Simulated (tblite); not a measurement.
Geometry relaxation, with input and output: BSiH$_{4}$SO (part 1 of 2)

BSiH$_{4}$SO, multiplicity 2, computed with GFN1-xTB, U-SCC (tblite 0.8.0).

The geometry comes from this level: PBE0-D4/def2-TZVP.

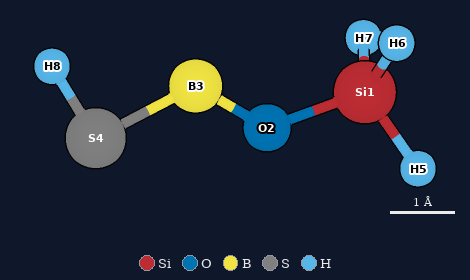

Fig. 1: The input geometry (ball-and-stick view, seen at a tilt; atoms are numbered from 1 in the order of the input).

**Key numbers**

```tsv
quantity	value
outcome	converged
total energy	−13.912595 hartree
basis functions	34
largest force	0.002 eV/Å
dipole moment	1.58 D
hardware	1 thread of Intel Xeon @ 2.70GHz, 189 GiB of memory available, shared host
wall time	1.2 s
peak memory	0.085 GiB
```

**Input (xtb_job.py)**
```python
"""GFN1-xTB geometry optimisation"""
import json
import numpy as np
from tblite.interface import Calculator
from tblite.interface import symbols_to_numbers
from scipy.optimize import minimize

symbols = list(map(str, np.loadtxt("input.xyz", skiprows=2, usecols=0, dtype=str, ndmin=1)))
numbers = np.array(symbols_to_numbers(symbols))
positions = np.loadtxt("input.xyz", skiprows=2, usecols=(1, 2, 3), ndmin=2) / 0.52917721

calc = Calculator("GFN1-xTB", numbers, positions, charge=0, uhf=1)
calc.set("verbosity", 0)
calc.set("accuracy", 0.01)
calc.add("spin-polarization", 1.0)
last, frames, energies, grads = [None], [], [], []

def fun(x):
    calc.update(x.reshape(-1, 3))
    last[0] = calc.singlepoint(last[0])
    return float(last[0].get('energy')), last[0].get('gradient').ravel()

def show(x):
    e, g = fun(x)
    frames.append(x.reshape(-1, 3).tolist())
    energies.append(e)
    grads.append(g.reshape(-1, 3).tolist())
    print(f"{len(energies) - 1:4d} {e:16.9f} {np.abs(g).max():12.3e} {np.linalg.norm(g):12.3e}")

print("step      energy/Eh       max grad     grad norm")
show(positions.ravel())
opt = minimize(fun, positions.ravel(), jac=True, method="BFGS", callback=show, options={"gtol": 3e-05, "maxiter": 500})
print("converged:", opt.success, "-", opt.message)
fun(opt.x)
wfn = last[0]
final = opt.x.reshape(-1, 3)
print("final geometry (angstrom)")
for s, p in zip(symbols, final * 0.529177210903):
    print(f"{s:<2} {p[0]:12.6f} {p[1]:12.6f} {p[2]:12.6f}")
print(f"Total energy: {wfn.get('energy') * 627.5095:.8f} kcal/mol")
eps = np.atleast_2d(wfn.get("orbital-energies")) * 27.211386
occ = np.atleast_2d(wfn.get("orbital-occupations"))
filled = occ.sum(axis=0) if eps.shape[0] == 1 else occ[0]
homo = np.nonzero(filled > 0.5)[0].max()
print(f"HOMO {eps[0, homo]:.4f} eV")
if homo + 1 < eps.shape[1]:
    print(f"LUMO {eps[0, homo + 1]:.4f} eV, gap {eps[0, homo + 1] - eps[0, homo]:.4f} eV")
mu = wfn.get("dipole") * 2.541746
print(f"dipole: {np.linalg.norm(mu):.4f} D, components " + " ".join(f"{c:.4f}" for c in mu))
q = wfn.get("charges")
print("Charges:", " ".join(f"{s}{i + 1}={c:+.4f}" for i, (s, c) in enumerate(zip(symbols, q))))
out = {k: np.asarray(wfn.get(k)).tolist() for k in ("energy", "gradient", "charges", "dipole", "orbital-energies", "orbital-occupations")}
out.update(symbols=symbols, positions=(positions * 0.529177210903).tolist(), final=final.tolist(), frames=frames, step_energies=energies, grads=grads, success=bool(opt.success))
json.dump(out, open("results.json", "w"))
```

**File input.xyz**
```
8
start geometry
Si    -0.896700     1.222300     0.197300
O      0.326700     0.229500    -0.338300
B      0.609900    -1.041700    -0.050600
S      2.000400    -1.927800    -0.762700
H     -0.669300     2.536800    -0.442200
H     -0.830500     1.341000     1.673300
H     -2.205800     0.661700    -0.213900
H      1.757600    -3.079000    -0.118600
```

Run as:
```bash
python xtb_job.py
```

**Log**
```
step      energy/Eh       max grad     grad norm
   0    -13.891203767    5.010e-02    7.818e-02
   1    -13.895007514    1.269e-02    2.889e-02
   2    -13.895996408    9.001e-03    2.067e-02
   3    -13.896806318    1.499e-02    2.091e-02
   4    -13.897422364    1.470e-02    2.149e-02
   5    -13.898189093    9.634e-03    2.035e-02
   6    -13.898877134    8.687e-03    1.985e-02
   7    -13.899616536    1.250e-02    2.159e-02
   8    -13.900505957    1.382e-02    2.194e-02
   9    -13.901309922    8.566e-03    1.910e-02
  10    -13.901855386    9.495e-03    1.764e-02
  11    -13.902538983    1.050e-02    1.940e-02
  12    -13.903415824    1.057e-02    2.359e-02
  13    -13.904618578    1.579e-02    2.753e-02
  14    -13.906123929    1.779e-02    2.869e-02
  15    -13.907538632    1.397e-02    2.515e-02
  16    -13.908604721    6.556e-03    1.793e-02
  17    -13.909127109    6.352e-03    1.327e-02
  18    -13.909392775    5.021e-03    1.123e-02
  19    -13.909633004    4.727e-03    1.165e-02
  20    -13.909994949    5.366e-03    1.634e-02
  21    -13.910542016    8.118e-03    1.858e-02
  22    -13.911354585    9.678e-03    2.125e-02
  23    -13.912011663    5.358e-03    1.229e-02
  24    -13.912196045    4.049e-03    8.877e-03
  25    -13.912282295    1.860e-03    4.657e-03
  26    -13.912320583    1.794e-03    4.478e-03
  27    -13.912372654    2.523e-03    4.990e-03
  28    -13.912429468    2.518e-03    5.307e-03
  29    -13.912485545    1.828e-03    4.781e-03
  30    -13.912534236    1.613e-03    3.598e-03
  31    -13.912566855    1.221e-03    2.568e-03
  32    -13.912580594    8.928e-04    1.539e-03
  33    -13.912583986    4.899e-04    9.011e-04
  34    -13.912585110    2.960e-04    7.252e-04
  35    -13.912586244    4.357e-04    8.011e-04
  36    -13.912588020    6.076e-04    1.046e-03
  37    -13.912590641    6.437e-04    1.207e-03
  38    -13.912592902    4.354e-04    9.185e-04
  39    -13.912593899    1.631e-04    4.287e-04
  40    -13.912594145    1.266e-04    2.667e-04
  41    -13.912594259    1.080e-04    2.639e-04
  42    -13.912594420    1.378e-04    2.708e-04
  43    -13.912594581    1.268e-04    2.201e-04
  44    -13.912594674    7.593e-05    1.175e-04
  45    -13.912594699    2.983e-05    5.689e-05
converged: True - Optimization terminated successfully.
final geometry (angstrom)
Si    -0.924542     1.223850     0.217637
O     -0.166792    -0.210793     0.213651
B      0.489384    -1.425601     0.205501
S      1.921141    -1.620269    -0.840017
H     -0.199233     2.138822    -0.639580
H     -0.942768     1.704067     1.583185
H     -2.267342     1.007999    -0.277788
H      2.182452    -2.875275    -0.518290
Total energy: -8730.28534358 kcal/mol
HOMO -9.0032 eV
LUMO -6.3544 eV, gap 2.6488 eV
dipole: 1.5811 D, components 0.2829 -1.5006 0.4098
Charges: Si1=+0.3509 O2=-0.3881 B3=+0.3207 S4=-0.1857 H5=-0.0709 H6=-0.0743 H7=-0.0739 H8=+0.1212
```

**Trajectory as extended XYZ (Å, eV, eV/Å), 46 frames, from step=0 to step=45**
```
8
Properties=species:S:1:pos:R:3:forces:R:3 step=0 energy=-377.99891
Si   -0.8967    1.2223    0.1973    0.1165   0.5048  -0.2926
O     0.3267    0.2295   -0.3383   -1.4251   2.2445   0.1889
B     0.6099   -1.0417   -0.0506    0.8203  -2.5763   0.4056
S     2.0004   -1.9278   -0.7627   -0.0759  -0.1449   0.1129
H    -0.6693    2.5368   -0.4422   -0.0289  -0.5214   0.2125
H    -0.8305    1.3410    1.6733   -0.0096  -0.0805  -0.5703
H    -2.2058    0.6617   -0.2139    0.5240   0.1814   0.1594
H     1.7576   -3.0790   -0.1186    0.0788   0.3925  -0.2164
8
Properties=species:S:1:pos:R:3:forces:R:3 step=1 energy=-378.10242
Si   -0.8955    1.2275    0.1943   -0.1665   0.5820  -0.1075
O     0.3120    0.2526   -0.3364   -0.6116   0.1240   0.4113
B     0.6183   -1.0682   -0.0464    0.2773  -0.6525   0.0562
S     1.9996   -1.9293   -0.7615    0.0240  -0.0960   0.0174
H    -0.6696    2.5314   -0.4400   -0.0262  -0.3464   0.1466
H    -0.8306    1.3402    1.6674   -0.0273  -0.0486  -0.5057
H    -2.2004    0.6636   -0.2123    0.4463   0.1844   0.1466
H     1.7584   -3.0750   -0.1208    0.0840   0.2531  -0.1649
8
Properties=species:S:1:pos:R:3:forces:R:3 step=2 energy=-378.12933
Si   -0.8977    1.2363    0.1924   -0.1796   0.4065  -0.0271
O     0.3017    0.2571   -0.3303   -0.3530  -0.4628   0.4473
B     0.6233   -1.0806   -0.0451    0.0404  -0.0693   0.0055
S     1.9999   -1.9308   -0.7612    0.1248  -0.0126  -0.0931
H    -0.6700    2.5259   -0.4377    0.0020  -0.1381   0.0503
H    -0.8310    1.3394    1.6596   -0.0362  -0.0116  -0.3968
H    -2.1935    0.6664   -0.2100    0.3320   0.1693   0.1141
H     1.7597   -3.0709   -0.1234    0.0696   0.1186  -0.1003
8
Properties=species:S:1:pos:R:3:forces:R:3 step=3 energy=-378.15136
Si   -0.9022    1.2496    0.1904   -0.0811   0.0817   0.0279
O     0.2871    0.2541   -0.3182   -0.1865  -0.7709   0.4428
B     0.6279   -1.0926   -0.0437   -0.1419   0.2893   0.0023
S     2.0023   -1.9321   -0.7626    0.2039   0.0949  -0.1967
H    -0.6702    2.5195   -0.4351    0.0544   0.1540  -0.0939
H    -0.8319    1.3386    1.6469   -0.0435   0.0445  -0.2018
H    -2.1825    0.6714   -0.2063    0.1367   0.1316   0.0535
H     1.7618   -3.0659   -0.1271    0.0581  -0.0252  -0.0340
8
Properties=species:S:1:pos:R:3:forces:R:3 step=4 energy=-378.16813
Si   -0.9061    1.2605    0.1891    0.0498  -0.1634   0.0271
O     0.2724    0.2439   -0.3031   -0.1295  -0.7560   0.3933
B     0.6302   -1.1001   -0.0421   -0.1770   0.3118   0.0200
S     2.0068   -1.9318   -0.7662    0.1946   0.1589  -0.2155
H    -0.6696    2.5168   -0.4346    0.1019   0.3538  -0.2013
H    -0.8332    1.3387    1.6346   -0.0445   0.0960   0.0033
H    -2.1725    0.6771   -0.2029   -0.0607   0.0846  -0.0118
H     1.7643   -3.0622   -0.1304    0.0653  -0.0856  -0.0151
8
Properties=species:S:1:pos:R:3:forces:R:3 step=5 energy=-378.18899
Si   -0.9097    1.2714    0.1874    0.2079  -0.3165  -0.0302
O     0.2512    0.2225   -0.2788   -0.1168  -0.4954   0.2796
B     0.6314   -1.1074   -0.0396   -0.0954   0.0644   0.0559
S     2.0148   -1.9291   -0.7736    0.1044   0.1826  -0.1564
H    -0.6672    2.5185   -0.4369    0.1470   0.4608  -0.2736
H    -0.8354    1.3402    1.6196   -0.0394   0.1593   0.2671
H    -2.1611    0.6852   -0.1989   -0.3059   0.0213  -0.0989
H     1.7684   -3.0586   -0.1350    0.0982  -0.0765  -0.0435
8
Properties=species:S:1:pos:R:3:forces:R:3 step=6 energy=-378.20771
Si   -0.9100    1.2773    0.1852    0.2605  -0.2529  -0.0952
O     0.2304    0.1973   -0.2533   -0.1279  -0.1366   0.1449
B     0.6316   -1.1141   -0.0365    0.0481  -0.3187   0.0986
S     2.0231   -1.9243   -0.7821   -0.0066   0.1420  -0.0557
H    -0.6630    2.5261   -0.4425    0.1587   0.3730  -0.2515
H    -0.8380    1.3439    1.6101   -0.0323   0.2070   0.4239
H    -2.1554    0.6927   -0.1967   -0.4467  -0.0072  -0.1574
H     1.7736   -3.0561   -0.1399    0.1462  -0.0066  -0.1076
8
Properties=species:S:1:pos:R:3:forces:R:3 step=7 energy=-378.22783
Si   -0.9072    1.2812    0.1815    0.1773  -0.0704  -0.1064
O     0.2064    0.1676   -0.2238   -0.1001   0.1560   0.0069
B     0.6325   -1.1258   -0.0318    0.1637  -0.6429   0.1392
S     2.0318   -1.9174   -0.7918   -0.0983   0.0624   0.0458
H    -0.6563    2.5387   -0.4519    0.1488   0.1600  -0.1688
H    -0.8412    1.3508    1.6057   -0.0280   0.2468   0.4500
H    -2.1553    0.7009   -0.1966   -0.4689   0.0159  -0.1825
H     1.7815   -3.0532   -0.1470    0.2056   0.0721  -0.1840
8
Properties=species:S:1:pos:R:3:forces:R:3 step=8 energy=-378.25204
Si   -0.9022    1.2865    0.1756   -0.0051   0.1042  -0.0397
O     0.1742    0.1292   -0.1848    0.0007   0.2609  -0.1112
B     0.6357   -1.1491   -0.0239    0.1624  -0.7108   0.1662
S     2.0421   -1.9078   -0.8039   -0.1551  -0.0267   0.1244
H    -0.6457    2.5565   -0.4661    0.1298  -0.1200  -0.0560
H    -0.8458    1.3634    1.6052   -0.0270   0.2864   0.3502
H    -2.1609    0.7123   -0.1988   -0.3826   0.0931  -0.1797
H     1.7948   -3.0483   -0.1590    0.2768   0.1127  -0.2542
8
Properties=species:S:1:pos:R:3:forces:R:3 step=9 energy=-378.27391
Si   -0.8977    1.2933    0.1694   -0.1626   0.1196   0.0733
O     0.1409    0.0894   -0.1446    0.1132   0.1822  -0.1629
B     0.6402   -1.1811   -0.0132   -0.0001  -0.4405   0.1798
S     2.0513   -1.8978   -0.8155   -0.1546  -0.0636   0.1385
H    -0.6324    2.5738   -0.4820    0.1106  -0.3698   0.0460
H    -0.8512    1.3810    1.6092   -0.0269   0.3096   0.1547
H    -2.1720    0.7262   -0.2036   -0.2136   0.1962  -0.1504
H     1.8131   -3.0420   -0.1754    0.3339   0.0662  -0.2790
8
Properties=species:S:1:pos:R:3:forces:R:3 step=10 energy=-378.28876
Si   -0.8964    1.2963    0.1671   -0.2252   0.0375   0.1546
O     0.1254    0.0682   -0.1249    0.1381   0.0854  -0.1394
B     0.6418   -1.2039   -0.0046   -0.1662  -0.1329   0.1814
S     2.0542   -1.8924   -0.8202   -0.1051  -0.0199   0.0827
H    -0.6227    2.5802   -0.4914    0.0988  -0.4882   0.0967
H    -0.8546    1.3963    1.6162   -0.0293   0.2948  -0.0293
H    -2.1838    0.7364   -0.2093   -0.0515   0.2626  -0.1051
H     1.8286   -3.0383   -0.1885    0.3404  -0.0392  -0.2415
8
Properties=species:S:1:pos:R:3:forces:R:3 step=11 energy=-378.30736
Si   -0.8980    1.2966    0.1681   -0.2298  -0.0912   0.2110
O     0.1179    0.0541   -0.1141    0.0920  -0.0258  -0.0545
B     0.6398   -1.2262    0.0065   -0.3183   0.2145   0.1560
S     2.0532   -1.8878   -0.8218   -0.0341   0.0899  -0.0162
H    -0.6120    2.5777   -0.4986    0.0914  -0.5397   0.1212
H    -0.8580    1.4161    1.6264   -0.0371   0.2447  -0.2225
H    -2.1993    0.7490   -0.2179    0.1224   0.3051  -0.0379
H     1.8487   -3.0366   -0.2044    0.3134  -0.1975  -0.1572
8
Properties=species:S:1:pos:R:3:forces:R:3 step=12 energy=-378.33122
Si   -0.9036    1.2951    0.1729   -0.1431  -0.2634   0.2157
O     0.1126    0.0417   -0.1056   -0.0247  -0.1216   0.0793
B     0.6328   -1.2505    0.0222   -0.3923   0.5436   0.0773
S     2.0501   -1.8815   -0.8225   -0.0097   0.2242  -0.0888
H    -0.5982    2.5642   -0.5043    0.0950  -0.5102   0.1097
H    -0.8623    1.4436    1.6363   -0.0507   0.1674  -0.3642
H    -2.2167    0.7683   -0.2291    0.2547   0.3046   0.0361
H     1.8776   -3.0381   -0.2256    0.2707  -0.3447  -0.0651
8
Properties=species:S:1:pos:R:3:forces:R:3 step=13 energy=-378.36395
Si   -0.9138    1.2919    0.1818    0.0311  -0.4641   0.1659
O     0.0994    0.0213   -0.0879   -0.1871  -0.1769   0.2333
B     0.6190   -1.2820    0.0463   -0.3474   0.8119  -0.0702
S     2.0460   -1.8690   -0.8253   -0.0936   0.3038  -0.0558
H    -0.5765    2.5370   -0.5110    0.1169  -0.4097   0.0604
H    -0.8696    1.4855    1.6427   -0.0684   0.0660  -0.4252
H    -2.2360    0.8017   -0.2439    0.3207   0.2505   0.1085
H     1.9238   -3.0436   -0.2583    0.2278  -0.3816  -0.0168
8
Properties=species:S:1:pos:R:3:forces:R:3 step=14 energy=-378.40491
Si   -0.9275    1.2851    0.1948    0.2340  -0.5982   0.0684
O     0.0721   -0.0111   -0.0548   -0.3304  -0.1688   0.3470
B     0.5982   -1.3184    0.0780   -0.1770   0.9147  -0.2491
S     2.0398   -1.8481   -0.8304   -0.2648   0.2152   0.1133
H    -0.5451    2.4944   -0.5195    0.1633  -0.2658  -0.0209
H    -0.8811    1.5430    1.6417   -0.0854  -0.0478  -0.3724
H    -2.2546    0.8518   -0.2611    0.2920   0.1366   0.1631
H     1.9905   -3.0539   -0.3045    0.1682  -0.1859  -0.0493
8
Properties=species:S:1:pos:R:3:forces:R:3 step=15 energy=-378.44340
Si   -0.9383    1.2738    0.2076    0.3519  -0.5252  -0.0490
O     0.0402   -0.0409   -0.0186   -0.3558  -0.1114   0.3447
B     0.5779   -1.3399    0.1028    0.0084   0.7182  -0.3149
S     2.0302   -1.8277   -0.8325   -0.3430   0.0303   0.2498
H    -0.5150    2.4487   -0.5257    0.2223  -0.1300  -0.1084
H    -0.8927    1.5930    1.6311   -0.0920  -0.1180  -0.1882
H    -2.2630    0.9000   -0.2729    0.1464  -0.0005   0.1637
H     2.0529   -3.0642   -0.3474    0.0617   0.1367  -0.0977
8
Properties=species:S:1:pos:R:3:forces:R:3 step=16 energy=-378.47242
Si   -0.9410    1.2624    0.2143    0.3371  -0.2806  -0.1399
O     0.0089   -0.0644    0.0149   -0.2481  -0.0058   0.2150
B     0.5660   -1.3431    0.1135    0.1140   0.2740  -0.2136
S     2.0212   -1.8144   -0.8318   -0.2874  -0.0210   0.2277
H    -0.4931    2.4170   -0.5306    0.2658  -0.0687  -0.1598
H    -0.9017    1.6211    1.6152   -0.0816  -0.1150   0.0505
H    -2.2603    0.9317   -0.2755   -0.0509  -0.1044   0.1076
H     2.0923   -3.0674   -0.3758   -0.0490   0.3215  -0.0873
8
Properties=species:S:1:pos:R:3:forces:R:3 step=17 energy=-378.48663
Si   -0.9367    1.2560    0.2137    0.2079  -0.0482  -0.1400
O    -0.0184   -0.0862    0.0447   -0.1031   0.0841   0.0638
B     0.5630   -1.3455    0.1169    0.1120  -0.0539  -0.0766
S     2.0167   -1.8061   -0.8322   -0.2125   0.0515   0.1395
H    -0.4773    2.4061   -0.5382    0.2662  -0.1271  -0.1390
H    -0.9081    1.6339    1.6060   -0.0622  -0.1012   0.1282
H    -2.2586    0.9475   -0.2746   -0.1054  -0.1319   0.0717
H     2.1117   -3.0630   -0.3921   -0.1029   0.3266  -0.0476
8
Properties=species:S:1:pos:R:3:forces:R:3 step=18 energy=-378.49386
Si   -0.9313    1.2523    0.2111    0.0336   0.1302  -0.0811
O    -0.0336   -0.0976    0.0612    0.0331   0.0484  -0.0294
B     0.5632   -1.3470    0.1173    0.0306  -0.1796   0.0395
S     2.0124   -1.8008   -0.8313   -0.1167   0.1401   0.0283
H    -0.4658    2.4011   -0.5446    0.2555  -0.1747  -0.1148
H    -0.9120    1.6383    1.6036   -0.0476  -0.1010   0.0954
H    -2.2595    0.9528   -0.2730   -0.0665  -0.1215   0.0668
H     2.1190   -3.0563   -0.4001   -0.1221   0.2582  -0.0048
8
Properties=species:S:1:pos:R:3:forces:R:3 step=19 energy=-378.50040
Si   -0.9268    1.2511    0.2081   -0.0907   0.1672  -0.0008
O    -0.0509   -0.1129    0.0809    0.1283   0.0298  -0.0968
B     0.5625   -1.3554    0.1212   -0.0915  -0.1724   0.1322
S     2.0074   -1.7919   -0.8315   -0.0310   0.1952  -0.0610
H    -0.4489    2.3929   -0.5537    0.2431  -0.2107  -0.0938
H    -0.9174    1.6457    1.6027   -0.0314  -0.1071   0.0246
H    -2.2629    0.9601   -0.2719    0.0040  -0.1009   0.0698
H     2.1293   -3.0468   -0.4115   -0.1306   0.1990   0.0258
8
Properties=species:S:1:pos:R:3:forces:R:3 step=20 energy=-378.51024
Si   -0.9214    1.2481    0.2052   -0.2759   0.2494   0.1083
O    -0.0637   -0.1217    0.0954    0.2395  -0.0878  -0.1409
B     0.5592   -1.3607    0.1253   -0.2696  -0.1550   0.2675
S     1.9957   -1.7786   -0.8285    0.1469   0.2681  -0.2294
H    -0.4234    2.3731   -0.5647    0.2297  -0.1835  -0.0956
H    -0.9243    1.6495    1.6028   -0.0132  -0.1054  -0.0537
H    -2.2664    0.9641   -0.2682    0.0785  -0.0710   0.0687
H     2.1366   -3.0309   -0.4229   -0.1358   0.0853   0.0752
8
Properties=species:S:1:pos:R:3:forces:R:3 step=21 energy=-378.52513
Si   -0.9183    1.2472    0.2031   -0.3139   0.0860   0.2087
O    -0.0940   -0.1508    0.1317    0.2404  -0.0258  -0.1730
B     0.5479   -1.3840    0.1428   -0.4174  -0.0284   0.3346
S     1.9797   -1.7495   -0.8294    0.2459   0.2361  -0.2924
H    -0.3722    2.3345   -0.5876    0.1861  -0.1891  -0.0638
H    -0.9385    1.6682    1.6013    0.0214  -0.1123  -0.1613
H    -2.2753    0.9822   -0.2652    0.1829  -0.0413   0.0621
H     2.1629   -3.0049   -0.4524   -0.1454   0.0748   0.0850
```
